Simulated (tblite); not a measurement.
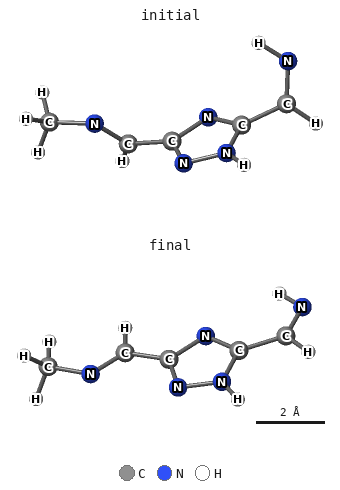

The structure of C$_{5}$H$_{7}$N$_{5}$ before (top) and after (bottom) a relaxation, at one scale.

A ball-and-stick model, seen at a tilt.

All numbers below come from tblite 0.8.0, GFN2-xTB geometry optimisation, gas phase. 

### Describe what moved and what it gained.

The energy falls by 107.5 kJ/mol in 168 geometry steps. The largest move after the best rigid fit is that of an H atom, 2.04 Å. By element the largest moves are H 2.04 Å, N 1.00 Å, C 0.70 Å. Near-neighbour distances that change, for instance: C–N 1.381 → 1.326 Å, C–H 1.145 → 1.091 Å, C–N 1.362 → 1.318 Å, C–N 1.303 → 1.258 Å. Among the angles between lasting bonds that change: C–C–N 116.0° → 126.3°, C–C–H 123.7° → 113.8°, C–N–H 120.8° → 113.7°. Among other motions, torsion angles change about C–C by about 70°, C–C by about 70°, C–N by about 30°.
